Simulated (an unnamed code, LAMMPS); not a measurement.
# Relaxing glassy 43SiO2-23Al2O3-34BaO (mol %) (109 atoms), part 2 of 3

How does glassy 43SiO2-23Al2O3-34BaO (mol %) (109 atoms) relax, and what do bonds, charges and levels look like afterwards?

unnamed code; Kohn-Sham DFT, PBE, PAW (set soft_2), plane waves.

The cell: 15 Si, 16 Al, 12 Ba and 66 O. The quench rate of 50 K/ps is many orders above laboratory rates. The network of bonds at the start is that of the classical potential that made the cell. The Brillouin zone is sampled at Γ only, in a cell whose shortest periodic width is 12 Å. Spin–orbit coupling is left out.

So far. Step 3 (Single point at the start): Neighbours are counted within 2.23 Å (O-Al), 2.12 Å (O-Si), 3.29 Å (O-Ba).

**4. Relaxation**

With the cell held, the atoms are moved downhill towards a nearby minimum.

input.yaml

```yaml
crystal:
  lattice:
    - [11.62145, 0.0, 0.0]
    - [0.0, 11.62145, 0.0]
    - [0.0, 0.0, 11.62145]
  atoms:
    [... the 109 atom lines of step 3 ...]
kpoints:
  mp_grid: { grid: [1, 1, 1] }
hamiltonian:
  xc: pbe
scf:
  occupations: { method: fixed }
output:
  forces: true
relax:
  f_tol: 0.05
  max_steps: 200
```

Command:

```sh
$ dft run input.yaml --threads 4 --pin off --max-ram 8192MiB --backend cpu --events-out ev --progress --plain --runs-dir out
```

Numbers of over 12 decimals in the logs are rounded to 6 here.

What it wrote:

```text
[...]
Crystal: 109 atoms, lattice volume = 1569.571 Å³
Basis set: ecut = 420 eV, 30839 PW (Γ), exchange–correlation on 160×160×160 points (8 copies of the dense FFT grid, shifted against one another)
Bands: 421, of which v1, the nominal top of the filled ones, is band 312 counted from 1 (311 counted from 0)
Symmetry: 1 space group operations
[...]
k-points: 1
[...]
SCF iter   1: F=—  HF=-127122.052891 eV  |F-HF|=—  |Δ(HF+E_count)|=         —  Δρ=2.13e-3  dr2=9.63e-2  ethr=1.77e-3  ⟨swp⟩=6.0  Hψ=1754  notcnv=0  defer=107
[...]
SCF iter   3: F=—  HF=-127122.055951 eV  |F-HF|=—  |Δ(HF+E_count)|=   3.75e-3  Δρ=5.44e-4  dr2=6.81e-3  ethr=3.56e-6  ⟨swp⟩=2.0  Hψ=558  notcnv=0  defer=94
automatic band count: iteration 3 solves 408 bands in place of 421: the levels show a gap, and the empty bands left out lie too high to hold charge; the band table lists the bands solved (type scf.n_extra_bands for more)
SCF iter   4: F=—  HF=-127122.056268 eV  |F-HF|=—  |Δ(HF+E_count)|=   3.17e-4  Δρ=1.73e-4  dr2=5.41e-4  ethr=1.09e-6  ⟨swp⟩=2.0  Hψ=558  notcnv=0  defer=94
[...]
SCF iter   6: F=-127122.056418 eV  HF=-127122.056414 eV  |F-HF|=4.54e-6  |Δ(HF+E_count)|=   2.21e-5  Δρ=2.57e-5  dr2=1.02e-5  ethr=1.00e-8  ⟨swp⟩=3.0  Hψ=1282  notcnv=0
SCF 1 converged in 6 iterations: F = -127122.056418 eV  dr2 = 1.02e-5
[...]
relax step   1: F+E_penalty+E_count = -127122.05641817 eV  Δ(F+E_penalty+E_count) = +0.000e0 eV  max|allowed force component| = 5.063e0 eV/Å  Δτ_max = 0.0000 Å  (6 SCF iters, dr2 threshold 6.25e-5 eV, accepted)
[... from here on, the SCF cycles and remarks between the steps are left out ...]
relax step   2: F+E_penalty+E_count = -127127.67934349 eV  Δ(F+E_penalty+E_count) = -5.623e0 eV  max|allowed force component| = 2.633e0 eV/Å  Δτ_max = 0.1948 Å  (8 SCF iters, dr2 threshold 1.00e-4 eV, accepted)
relax step   3: F+E_penalty+E_count = -127130.63063827 eV  Δ(F+E_penalty+E_count) = -2.951e0 eV  max|allowed force component| = 1.080e0 eV/Å  Δτ_max = 0.1987 Å  (8 SCF iters, dr2 threshold 1.00e-4 eV, accepted)
relax step   4: F+E_penalty+E_count = -127131.71142324 eV  Δ(F+E_penalty+E_count) = -1.081e0 eV  max|allowed force component| = 6.063e-1 eV/Å  Δτ_max = 0.2000 Å  (6 SCF iters, dr2 threshold 1.00e-4 eV, accepted)
relax step   5: F+E_penalty+E_count = -127132.08239284 eV  Δ(F+E_penalty+E_count) = -3.710e-1 eV  max|allowed force component| = 3.731e-1 eV/Å  Δτ_max = 0.1935 Å  (6 SCF iters, dr2 threshold 6.19e-5 eV, accepted)
relax step   6: F+E_penalty+E_count = -127132.30399569 eV  Δ(F+E_penalty+E_count) = -2.216e-1 eV  max|allowed force component| = 3.304e-1 eV/Å  Δτ_max = 0.2000 Å  (6 SCF iters, dr2 threshold 4.39e-5 eV, accepted)
relax step   7: F+E_penalty+E_count = -127132.54121745 eV  Δ(F+E_penalty+E_count) = -2.372e-1 eV  max|allowed force component| = 1.559e-1 eV/Å  Δτ_max = 0.2000 Å  (7 SCF iters, dr2 threshold 4.13e-5 eV, accepted)
relax step   8: F+E_penalty+E_count = -127132.56064748 eV  Δ(F+E_penalty+E_count) = -1.943e-2 eV  max|allowed force component| = 6.401e-1 eV/Å  Δτ_max = 0.1738 Å  (8 SCF iters, dr2 threshold 5.41e-6 eV, accepted)
relax step   9: F+E_penalty+E_count = -127132.70329809 eV  Δ(F+E_penalty+E_count) = -1.427e-1 eV  max|allowed force component| = 1.474e-1 eV/Å  Δτ_max = 0.2000 Å  (6 SCF iters, dr2 threshold 9.12e-5 eV, accepted)
relax step  10: F+E_penalty+E_count = -127132.76073798 eV  Δ(F+E_penalty+E_count) = -5.744e-2 eV  max|allowed force component| = 1.337e-1 eV/Å  Δτ_max = 0.2000 Å  (10 SCF iters, accepted)
relax step  11: F+E_penalty+E_count = -127132.77153441 eV  Δ(F+E_penalty+E_count) = -1.080e-2 eV  max|allowed force component| = 1.937e-1 eV/Å  Δτ_max = 0.0921 Å  (9 SCF iters, accepted)
relax step  12: F+E_penalty+E_count = -127132.80543344 eV  Δ(F+E_penalty+E_count) = -3.390e-2 eV  max|allowed force component| = 1.017e-1 eV/Å  Δτ_max = 0.0981 Å  (6 SCF iters, dr2 threshold 3.09e-5 eV, accepted)
relax step  13: F+E_penalty+E_count = -127132.82554632 eV  Δ(F+E_penalty+E_count) = -2.011e-2 eV  max|allowed force component| = 8.220e-2 eV/Å  Δτ_max = 0.1002 Å  (7 SCF iters, dr2 threshold 2.85e-6 eV, accepted)
relax step  14: F+E_penalty+E_count = -127132.83243329 eV  Δ(F+E_penalty+E_count) = -6.887e-3 eV  max|allowed force component| = 7.826e-2 eV/Å  Δτ_max = 0.0577 Å  (9 SCF iters, accepted)
relax step  15: F+E_penalty+E_count = -127132.80705665 eV  Δ(F+E_penalty+E_count) = +2.538e-2 eV  max|allowed force component| = 1.184e-1 eV/Å  Δτ_max = 0.2000 Å  (7 SCF iters, dr2 threshold 4.00e-6 eV, rejected (line search))
relax step  16: F+E_penalty+E_count = -127132.83681099 eV  Δ(F+E_penalty+E_count) = -4.378e-3 eV  max|allowed force component| = 5.693e-2 eV/Å  Δτ_max = 0.0233 Å  (9 SCF iters, accepted)
relax step  17: F+E_penalty+E_count = -127132.82521946 eV  Δ(F+E_penalty+E_count) = +1.159e-2 eV  max|allowed force component| = 1.145e-1 eV/Å  Δτ_max = 0.1000 Å  (9 SCF iters, rejected (line search))
relax step  18: F+E_penalty+E_count = -127132.83760142 eV  Δ(F+E_penalty+E_count) = -7.904e-4 eV  max|allowed force component| = 5.913e-2 eV/Å  Δτ_max = 0.0217 Å  (9 SCF iters, accepted)
relax step  19: F+E_penalty+E_count = -127132.83894080 eV  Δ(F+E_penalty+E_count) = -1.339e-3 eV  max|allowed force component| = 2.398e-2 eV/Å  Δτ_max = 0.0188 Å  (8 SCF iters, accepted)
SCF converged after 8 iterations
Free energy (F): -127132.838941 eV
[...]
Internal energy: -127132.838941 eV  (E = F + TS)
E sigma→0 (E₀):  -127132.838941 eV
Fermi energy:    5.467409 eV
[...]
--- Forces (eV/Å), atoms counted from 1 ---
  atom   1  Si    -0.01125282     0.00297214    -0.01092576
  atom   2  Si     0.00883928    -0.00689415    -0.00464626
  atom   3  Si     0.01087331     0.00696865    -0.00436344
  atom   4  Si    -0.01092175     0.00296341     0.00329040
  atom   5  Si    -0.00817871     0.00710101    -0.00181385
  atom   6  Si     0.00735749    -0.00143441    -0.00985157
  atom   7  Si     0.00116622     0.00533784     0.00397141
  atom   8  Si     0.00093493    -0.00907343     0.00089101
  atom   9  Si    -0.00352471    -0.01091546     0.00425523
  atom  10  Si    -0.00743131     0.00152886    -0.00332186
  atom  11  Si    -0.01022433     0.01019395    -0.00123909
  atom  12  Si     0.00426641    -0.01190163     0.01378843
  atom  13  Si     0.00105558     0.00124227    -0.00996735
  atom  14  Si     0.00952322     0.01181508     0.00125896
[...]
atom 108  O      0.00362896     0.00105206    -0.00215237
  atom 109  O     -0.01359687     0.00024399    -0.00280277
  max |Σ_I F_I| component: 4.75e-5 eV/Å
--- Relaxed structure (19 steps of the walk, 17 accepted, 0 SCFs on fresh bases) ---
  F+E_penalty+E_count = -127132.83894080 eV   max|allowed force component| = 2.398e-2 eV/Å
  atoms:
    - { symbol: Si, position: [0.784694, 0.199005, 0.294328] }
    - { symbol: Si, position: [0.821035, 0.802467, 0.021445] }
    - { symbol: Si, position: [0.224007, 0.080498, 0.074980] }
    - { symbol: Si, position: [0.601168, 0.837040, 0.878809] }
[...]
- { symbol: O, position: [0.196075, 0.356471, 0.896507] }
```

It took 86 s on 4 threads of AMD EPYC 9R45, shared host; peak memory 2 GiB; 5.3 min of CPU time.

Relaxation path:

```
step  energy less that of the first step (eV)  largest force component (eV/Å)
   1                                   0.0000                          5.0631
   2                                  -5.6229                          2.6327
   3                                  -8.5742                          1.0801
   4                                  -9.6550                          0.6063
   5                                 -10.0260                          0.3731
   6                                 -10.2476                          0.3304
   7                                 -10.4848                          0.1559
   8                                 -10.5042                          0.6401
   9                                 -10.6469                          0.1474
  10                                 -10.7043                          0.1337
  11                                 -10.7151                          0.1937
  12                                 -10.7490                          0.1017
  13                                 -10.7691                          0.0822
  14                                 -10.7760                          0.0783
  15                                 -10.7506                          0.1184
  16                                 -10.7804                          0.0569
  17                                 -10.7688                          0.1145
  18                                 -10.7812                          0.0591
  19                                 -10.7825                          0.0240
```

Relaxation steps 15, 17 were tried and not accepted.

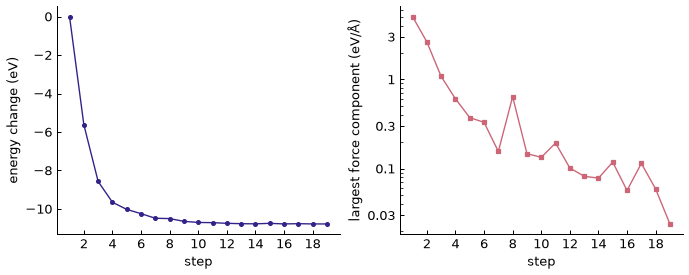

Energy and largest force along the relaxation.

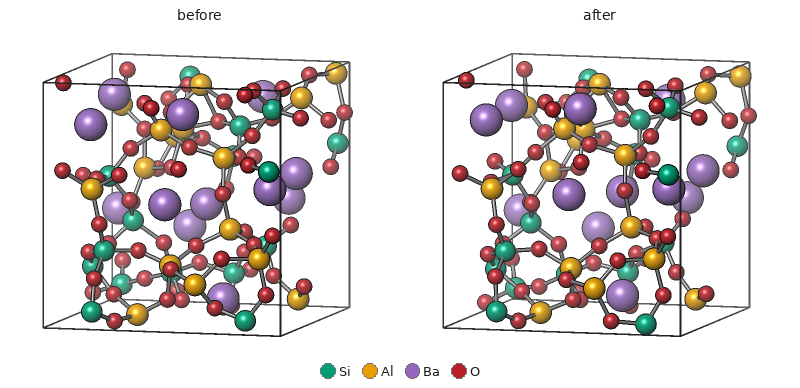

The structure before and after the relaxation, drawn at the same scale. Bonds to atoms that aren't drawn are left out.

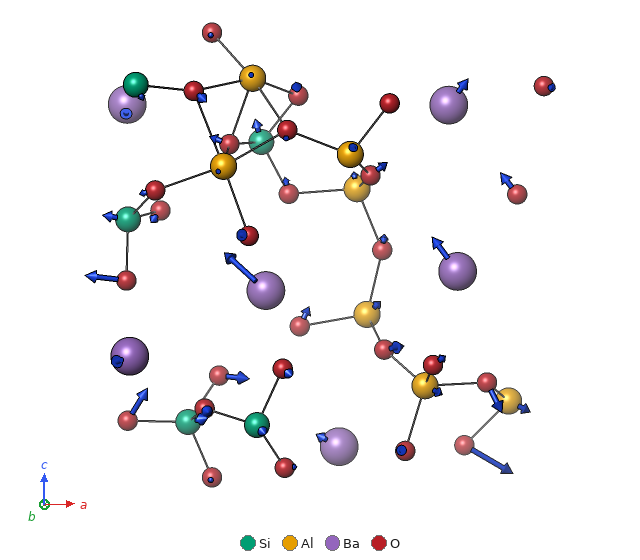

Displacements in the relaxation, exaggerated; the longest in the cell stands for 1.01 Å. Drawn is a slice 4 Å thick, seen along the normal of the ac plane.

The atoms that moved most (Å):

```
atom      dx      dy      dz  length
Ba38  -0.604   0.599   0.540   1.008
O100   0.859   0.064  -0.511   1.002
O108  -0.512   0.434   0.612   0.908
 O91  -0.308   0.503  -0.529   0.792
 O53  -0.693  -0.064   0.094   0.702
 O71   0.317  -0.138   0.543   0.644
 O79  -0.036  -0.383  -0.493   0.625
 O50   0.362  -0.438   0.103   0.577
```

The relaxation changed the energy by -98.9 meV/atom, and atoms moved by 0.35 Å r.m.s., 1.0 Å at most.

**5. Structure statistics after relaxation**

Bonds before and after, by the cutoffs listed below:

```
pair  bonds before  bonds after  mean before (Å)  mean after (Å)  spread before (Å)  spread after (Å)
O-Al            69           70            1.806           1.816              0.139             0.099
O-Si            60           60            1.611           1.644              0.056             0.033
O-Ba           103          103            2.997           2.926              0.268             0.284
```

Density 3.76 g/cm³, 14.40 Å³ an atom.

Pair distribution functions g(r), in bins of 0.2 Å:

```
r (Å)  total   O-O  O-Al   O-Si  O-Ba  Al-Al  Al-Si
 1.50   0.13  0.00  0.00   0.77  0.00   0.00   0.00
 1.70   3.87  0.00  9.35  13.23  0.00   0.00   0.00
 1.90   0.50  0.00  2.83   0.00  0.00   0.00   0.00
 2.10   0.09  0.00  0.53   0.00  0.00   0.00   0.00
 2.30   0.00  0.00  0.00   0.00  0.00   0.00   0.00
 2.50   0.48  0.71  0.00   0.00  1.62   0.00   0.00
 2.70   2.16  4.55  0.23   0.00  2.98   1.39   0.38
 2.90   1.14  1.90  0.00   0.08  2.25   2.89   0.63
 3.10   1.02  1.01  0.49   0.33  1.57   3.54   4.11
 3.30   0.95  0.65  0.54   0.91  0.73   2.21   4.05
 3.50   1.01  0.73  1.24   1.40  0.59   1.24   0.22
 3.70   0.77  0.48  0.98   1.02  0.46   0.00   0.38
 3.90   0.95  0.58  1.17   1.24  0.57   0.00   0.52
 4.10   0.97  0.61  1.34   1.62  0.56   0.00   0.45
 4.30   1.29  0.71  2.23   1.94  1.11   0.26   0.71
 4.50   0.95  0.87  1.24   0.72  1.48   0.47   0.26
 4.70   0.94  1.12  0.78   0.46  1.40   1.09   0.82
 4.90   1.07  1.50  0.49   0.97  1.02   1.62   1.07
 5.10   1.08  1.44  0.55   0.82  1.42   0.56   1.40
 5.30   1.00  1.23  0.84   0.52  1.36   1.05   1.29
 5.50   0.91  0.94  0.80   1.15  0.86   0.33   0.94
 5.70   0.94  0.90  0.98   0.97  0.78   1.20   1.44
```

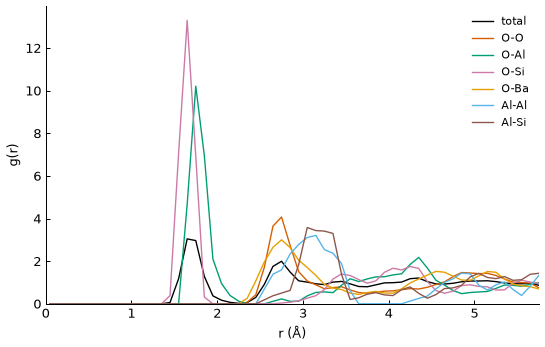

Pair distribution functions, lightly smoothed.

Bonds by pair of elements; cutoffs follow the first minimum of g(r), held within bounds set by covalent radii, and pairs that aren't listed don't count as bonded:

```
pair A-B  cutoff (Å)  bonds  mean length (Å)  spread (Å)  shortest (Å)  B about A  A about B
    O-Al        2.49     70             1.82       0.099          1.71       1.06       4.38
    O-Si        2.08     60             1.64       0.033          1.57      0.909          4
    O-Ba        3.58    103             2.93       0.284          2.41       1.56       8.58
```

How many atoms have how many bonded neighbours:

```
element  mean  2   3   4  5  6  7  8  9  10  11
     Al  4.38  0   0  12  2  2  0  0  0   0   0
     Ba  8.58  0   0   0  0  0  3  4  1   3   1
      O  3.53  7  21  34  4  0  0  0  0   0   0
     Si     4  0   0  15  0  0  0  0  0   0   0
```

Bond angles, per cent of each kind in bins of 5°:

```
angle (°)  O-Al-O  Al-O-Ba  O-Si-O  Ba-O-Si
    70–75     0.0      2.0     0.0      2.4
    75–80     4.9      4.0     0.0      1.2
    80–85     4.9      9.0     0.0      4.7
    85–90     7.4      9.0     0.0      8.2
    90–95     6.6     16.0     0.0      9.4
   95–100    10.7     15.0     6.7     15.3
  100–105    12.3     12.0    11.1     12.9
  105–110    22.1      6.0    36.7      4.7
  110–115     7.4      7.0    31.1      8.2
  115–120     9.0      8.0    13.3      7.1
  120–125     2.5      5.0     1.1      8.2
  125–130     1.6      1.0     0.0      2.4
  130–135     0.8      3.0     0.0      2.4
  135–140     1.6      1.0     0.0      5.9
  140–145     0.8      2.0     0.0      3.5
  145–150     0.8      0.0     0.0      1.2
  150–155     0.8      0.0     0.0      0.0
  155–160     0.0      0.0     0.0      1.2
  160–165     0.0      0.0     0.0      1.2
  165–170     1.6      0.0     0.0      0.0
  170–175     3.3      0.0     0.0      0.0
  175–180     0.8      0.0     0.0      0.0
```

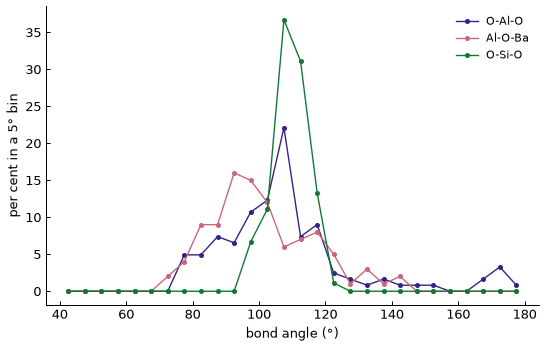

Distributions of the most common bond angles.

Bond angles (no mean is given where the spread exceeds 20°):

```
  angle  count  mean (°)  spread (°)
 O-Al-O    122         -           -
Al-O-Ba    100       101        15.2
 O-Si-O     90       109         5.2
Ba-O-Si     85       108        19.4
```

Oxygen atoms by the number of network formers (Si, P, Ge, B, Al, As, Ga) bound to them:

```
network formers bound to O  O atoms  per cent
                         0        0         0
                         1       11      16.7
                         2       46      69.7
                         3        9      13.6
```

Network units: each former by its oxygen neighbours and how many of them bridge to another former:

```
former  O neighbours  bridging O  atoms
    Si             4           1      1
    Si             4           2      1
    Si             4           3      5
    Si             4           4      8
    Al             4           3      1
    Al             4           4     11
    Al             5           5      2
    Al             6           6      2
```

Bond length by coordination (bonds to H left out):

```
element  coordination  atoms  mean bond length (Å)
     Al             4     12                  1.77
     Al             5      2                  1.89
     Al             6      2                  1.94
     Ba             7      3                  2.86
     Ba             8      4                  2.89
     Ba             9      1                  2.93
     Ba            10      3                  2.97
     Ba            11      1                  3.04
      O             2      7                  1.71
      O             3     21                  2.09
      O             4     34                  2.36
      O             5      4                  2.52
```

Rings of the network by King's shortest-path rule, up to 12 atoms, one path for each pair of neighbours; H, halogens, alkali and alkaline-earth atoms are left out, and the last column divides by all other atoms, bonded or not:

```
ring size (atoms)  rings  per network atom
                4      6             0.062
                6     14             0.144
                8     15             0.155
               10     16             0.165
               12     10             0.103
```

For some of the pairs, g(r) has its first main peak near 2.7 Å (O-O), 1.8 Å (O-Al), 1.6 Å (O-Si), 2.8 Å (O-Ba), 3.0 Å (Al-Al) and 3.2 Å (Al-Si). Counting bonds as in the table, 75 % of Al atoms have 4, 33 % of Ba atoms have 8, 52 % of O atoms have 4 and all Si atoms have 4 bonded neighbours. 70 % of the oxygens bridge two formers (Si and Al) and 17 % are non-bridging; 14 % join three. The commonest Al unit has 4 oxygens, 4 of them shared with other formers (11 of 16 atoms). Rings of 10 atoms are the most common (26 % of those counted); sizes run from 4 to 12, where the search stops.

(Part 2 of 3 ends here.)

[Logs are printed without paths, hosts, clocks, repeated set-up lines and the standing remarks that a program may print on its own settings, such as how far it seeks lower states.]

[Hosts, paths, dates, database ids (printed as entryN), source tags and the programs' standing remarks are cut or masked in the printed files.]
